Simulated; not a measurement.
**Single-point calculation of HfGa₃**

- system: HfGa₃ (4 atoms in the cell)
- method: DFT r2SCAN, scalar-relativistic, plane waves, PAW, no spin polarisation

It belongs to a series of runs on one base structure; here: states of the whole zone by energy, transport at constant relaxation time. Figures and captions count atoms from 1; the log counts them from 0 in places.

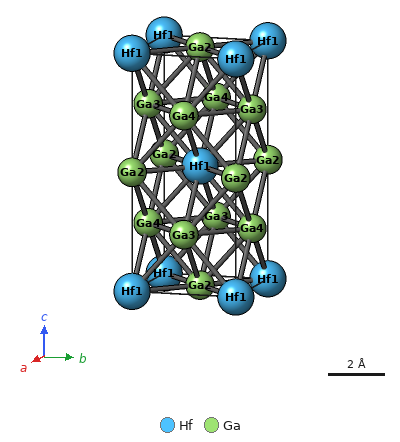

*The input geometry (ball-and-stick view of the cell 2 times as large as that of the calculation, set on its symmetry axes, seen slightly off an axis; atoms are numbered from 1 in the order of the input). An atom can appear more than once, as a periodic image.*

Near neighbours in the periodic cell (some may lie outside the picture): Hf has 12 Ga at 2.78 to 2.95 Å; Ga has 8 Ga at 2.78 to 2.95 Å and 4 Hf at 2.78 to 2.95 Å.

**Input file**
```yaml
crystal:
  lattice:
    - [-1.9690572008, 1.9690572008, 4.3859641658]
    - [1.9690572008, -1.9690572008, 4.3859641658]
    - [1.9690572008, 1.9690572008, -4.3859641658]
  atoms:
    - { symbol: Hf, position: [0.0, 0.0, 0.0] }
    - { symbol: Ga, position: [0.5, 0.5, 0.0] }
    - { symbol: Ga, position: [0.75, 0.25, 0.5] }
    - { symbol: Ga, position: [0.25, 0.75, 0.5] }
basis:
  ecutwfc: 500
  ecutrho_ratio: 4
kpoints:
  mp_grid: { grid: [12, 12, 12] }
hamiltonian:
  xc: r2scan
scf:
  occupations: { method: gaussian, width: 0.05 }
output:
  forces: true
  stress: true
  eigenvalues: true
  states_by_energy: { minimum_broadening: 0.05 }
```

Launched with:
```bash
dft run input.yaml --threads 4 --pin off --max-ram 9216MiB --backend cpu --events-out ev --progress --plain --runs-dir out
```

**Log**
```
Engine: dft, x86_64-unknown-linux-gnu
Pseudopotentials: kind: paw
Pseudopotential: Hf, paw, valence charge 26, recommended cutoff 500 eV (meta_gga), Hf.paw
Pseudopotential: Ga, paw, valence charge 13, recommended cutoff 500 eV (meta_gga), Ga.paw
Functional definition: r2SCAN
  parameter k0 = 0.174
  parameter k1 = 0.065
  parameter a1 = 4.9479
  exchange = r2scan_x(k0 = k0, k1 = k1, a1 = a1)
  correlation = r2scan_c
Crystal: 4 atoms, lattice volume = 68.021 Å³
Basis set: ecut = 500 eV, 1735 PW (Γ), exchange–correlation on 160×160×160 points (64 copies of the dense FFT grid, shifted against one another)
Bands: 39, of which v1, the nominal top of the filled ones, is band 33 counted from 1 (32 counted from 0)
Symmetry: 16 space group operations
Space group: I4/mmm (ITA 139), of the structure as read, at distance tolerance 4.1e-5 Å
k-points: 163 of 1728
Non-local potential: Hf, projectors of the file, l = 0: 3, l = 1: 2, l = 2: 2, l = 3: 3
Non-local potential: Ga, projectors of the file, l = 0: 2, l = 1: 2, l = 2: 3, l = 3: 1
PAW form: soft (Blöchl's): semilocal exchange-correlation on the pseudo side does not see the compensation charge
PAW frozen core: Hf, regenerated for the run's functional (the file was generated under x = pbe(κ = 0.804, μ = 0.2195149727645171), c = pbe(β = 0.06672455060314922))
PAW frozen core: Ga, regenerated for the run's functional (the file was generated under x = pbe(κ = 0.804, μ = 0.2195149727645171), c = pbe(β = 0.06672455060314922))
PAW one-centre angular grid: Hf, 974 points (default); XC on 160 Gauss nodes
PAW one-centre angular grid: Ga, 590 points (default); XC on 160 Gauss nodes
Initial density: superposition of atomic densities (neutral atoms: chi_scale 0, normalization atom), corrected by the library's trained network
Initial wavefunctions: pseudopotential atomic-orbital guess
Functional: x = r2scan, c = r2scan; τ floored in thin density (d = 2e-4 eV/Å³)
SCF iter   1: F=—  HF=-27105.430287 eV  |F-HF|=—  |Δ(HF+E_count)|=         —  Δρ=1.14e-2  dr2=3.73e-2  dr2_τ=2.79e-2  ethr=1.77e-3  ⟨swp⟩=5.6  Hψ=21244  notcnv=0  defer=6
preconditioner: auto → Kerker (q_TF=auto, 2.708 Å⁻¹)  [metal: Δε(μ)=0.032 eV  Ē_g=17.572 eV  σ=0.050 eV  W_gap=0.33  n_scr=30 (ndim 8)  ℏωp=35.7 eV  f_vac=0.000  D(μ)=1.01/eV (n_scr^D=2)]
SCF iter   2: F=—  HF=-27105.459910 eV  |F-HF|=—  |Δ(HF+E_count)|=   2.96e-2  Δρ=3.82e-3  dr2=4.50e-3  dr2_τ=9.22e-4  ethr=5.75e-5  ⟨swp⟩=2.0  Hψ=13723  notcnv=0  defer=295
SCF iter   3: F=—  HF=-27105.459696 eV  |F-HF|=—  |Δ(HF+E_count)|=   2.13e-4  Δρ=3.01e-3  dr2=2.86e-3  dr2_τ=7.61e-5  ethr=6.92e-6  ⟨swp⟩=2.0  Hψ=10453  notcnv=0  defer=295
SCF iter   4: F=—  HF=-27105.460460 eV  |F-HF|=—  |Δ(HF+E_count)|=   7.64e-4  Δρ=1.00e-3  dr2=5.31e-4  dr2_τ=2.64e-5  ethr=4.40e-6  ⟨swp⟩=2.0  Hψ=11349  notcnv=0  defer=295
SCF iter   5: F=—  HF=-27105.460198 eV  |F-HF|=—  |Δ(HF+E_count)|=   2.63e-4  Δρ=3.67e-4  dr2=8.86e-5  dr2_τ=2.66e-6  ethr=8.16e-7  ⟨swp⟩=2.0  Hψ=10997  notcnv=0  defer=295
SCF iter   6: F=—  HF=-27105.460253 eV  |F-HF|=—  |Δ(HF+E_count)|=   5.51e-5  Δρ=1.50e-4  dr2=1.67e-5  dr2_τ=3.90e-7  ethr=1.36e-7  ⟨swp⟩=2.0  Hψ=11202  notcnv=0  defer=295
SCF iter   7: F=—  HF=-27105.460263 eV  |F-HF|=—  |Δ(HF+E_count)|=   9.97e-6  Δρ=2.61e-5  dr2=7.81e-7  dr2_τ=2.52e-8  ethr=2.56e-8  ⟨swp⟩=2.0  Hψ=11190  notcnv=0  defer=295
SCF iter   8: F=—  HF=-27105.460263 eV  |F-HF|=—  |Δ(HF+E_count)|=   4.06e-7  Δρ=1.11e-5  dr2=1.12e-7  dr2_τ=2.50e-9  ethr=1.20e-9  ⟨swp⟩=2.0  Hψ=10676  notcnv=0  defer=295
SCF iter   9: F=-27105.460263 eV  HF=-27105.460263 eV  |F-HF|=9.25e-8  |Δ(HF+E_count)|=   8.62e-8  Δρ=7.42e-6  dr2=3.24e-8  dr2_τ=4.67e-10  ethr=1.54e-10  ⟨swp⟩=8.9  Hψ=27256  notcnv=0
SCF 1 converged in 9 iterations: F = -27105.460263 eV  dr2 = 3.24e-8
  greatest PAW one-centre occupation: 0.998 electrons in one spin orbital (limit 2), on the Hf atom at site 0 (counted from 0), in its partial waves of l = 3
NSCF: frozen V_eff on 8 k-points
SCF converged after 9 iterations
Free energy (F): -27105.460263 eV
Harris-Foulkes:  -27105.460263 eV  (|F-HF|=9.25e-8)
Internal energy: -27105.459077 eV  (E = F + TS)
E sigma→0 (E₀):  -27105.459670 eV
Entropy (-TS):   -0.001186 eV (-0.297 meV/atom)
Fermi energy:    14.781868 eV
--- Per-component energies (eV) ---
  E_band       = -36.360894
  E_kinetic    = 771.026706
  E_local      = -10313.700060  (includes V_loc(G=0)·N_el)
  E_nonlocal   = 26.149765
  E_hartree    = 4885.672733
  E_xc         = -472.291065
  E_vxc        = -475.321886  (∫ρ·V_xc dr)
  E_paw        = -12956.498915  (= ΣΔE_a)
  E_vpaw       = 159.673583  (= ΣTr[D̂ρ^β])
  E_aug_tail   = -0.000141  (compensation charges beyond the density's cutoff)
  E_vtau       = 24.469923  (kinetic-family band-sum trace: ∫τ·v_τ [+ j·A + Jᵃ·Aᵃ] dr)
  E_ewald      = -9044.180412
  E_core_change = -1.637688  (= ΣΔE_core)
  E_smearing   = -0.001186  (= −TS)
  E_closure    = -0.000000  (closes the sum)
  Σ components = -27105.460263   (vs F -27105.460263, Δ=0.00e0)
--- Forces (eV/Å), atoms counted from 1 ---
  atom   1  Hf     0.00000000     0.00000000    -0.00000000
  atom   2  Ga     0.00000000     0.00000000     0.00000000
  atom   3  Ga     0.00000000     0.00000000     0.00000000
  atom   4  Ga    -0.00000000    -0.00000000    -0.00000000
  max |Σ_I F_I| component: 1.68e-28 eV/Å
--- Stress (GPa, compression-positive) ---
       -4.071741       0.000000       0.000000
        0.000000      -4.071741      -0.000000
        0.000000       0.000000       3.465323
  P = ⅓ Tr σ = -1.5594 GPa (-15.594 kbar)
--- Band table (eV; the first three rows and the last of 163) ---
  k-point 0: bands = ["-48.9076", "-16.9738", "-16.9738", "-16.8978", "-0.6443", "-0.5506", "-0.5213", "-0.4521", "-0.4521", "-0.4083", "-0.4054", "-0.3999", "-0.3999", "-0.3550", "-0.2088", "-0.2003", "-0.2003", "-0.1718", "-0.0430", "2.6139", "2.6139", "2.6266", "2.6388", "2.6496", "2.6502", "2.6502", "3.0707", "10.4797", "11.8774", "13.0770", "13.0770", "13.0962", "14.5071", "16.6142", "16.6142", "16.8894", "18.7948", "20.2319", "20.6410"]
  k-point 1: bands = ["-48.9075", "-16.9784", "-16.9772", "-16.8973", "-0.6285", "-0.5401", "-0.5112", "-0.4542", "-0.4485", "-0.4157", "-0.4154", "-0.3928", "-0.3754", "-0.3482", "-0.2183", "-0.2128", "-0.1976", "-0.1804", "-0.0634", "2.6144", "2.6145", "2.6271", "2.6388", "2.6498", "2.6499", "2.6502", "3.2314", "10.5986", "11.6891", "12.1360", "12.9005", "13.2488", "15.0775", "15.6940", "16.9625", "17.7826", "18.5076", "19.9874", "20.7611"]
  k-point 2: bands = ["-48.9071", "-16.9902", "-16.9865", "-16.8958", "-0.5946", "-0.5095", "-0.4906", "-0.4605", "-0.4320", "-0.4316", "-0.4121", "-0.3780", "-0.3347", "-0.3327", "-0.2466", "-0.2402", "-0.2085", "-0.2040", "-0.1043", "2.6158", "2.6161", "2.6287", "2.6386", "2.6484", "2.6490", "2.6517", "3.7078", "10.8665", "10.9817", "11.3600", "12.5068", "13.4849", "13.5277", "17.4994", "17.7181", "18.0896", "18.2359", "19.0011", "20.9595"]
  k-point 162: bands = ["-48.9076", "-16.9741", "-16.9741", "-16.9059", "-0.6206", "-0.6095", "-0.5910", "-0.5910", "-0.4919", "-0.4392", "-0.4288", "-0.3751", "-0.2403", "-0.2403", "-0.2192", "-0.2192", "-0.1745", "-0.1407", "-0.0430", "2.6146", "2.6146", "2.6262", "2.6397", "2.6470", "2.6470", "2.6516", "5.0732", "5.6314", "11.8814", "13.3473", "13.3473", "14.6146", "16.4500", "16.4500", "16.9738", "19.0244", "19.8049", "19.8066", "20.2148"]
```

**Results in brief**

| quantity | value |
| --- | --- |
| outcome | converged |
| space group (tolerance 0.01 Å) | I4/mmm (139) |
| electrons treated | 65 |
| free energy | −27105.4603 eV |
| Fermi energy | 14.782 eV |
| gap on the k-point mesh | none (metallic) |
| pressure | −1.56 GPa |
| largest force (length of the vector) | under 0.001 eV/Å |
| hardware | 4 threads of Intel Xeon (Granite Rapids), 32 GiB of memory available, shared host |
| wall time | 16 min (CPU time 57 min) |
| peak memory | 3.8 GiB |

Spin–orbit coupling is left out, which matters for Hf.
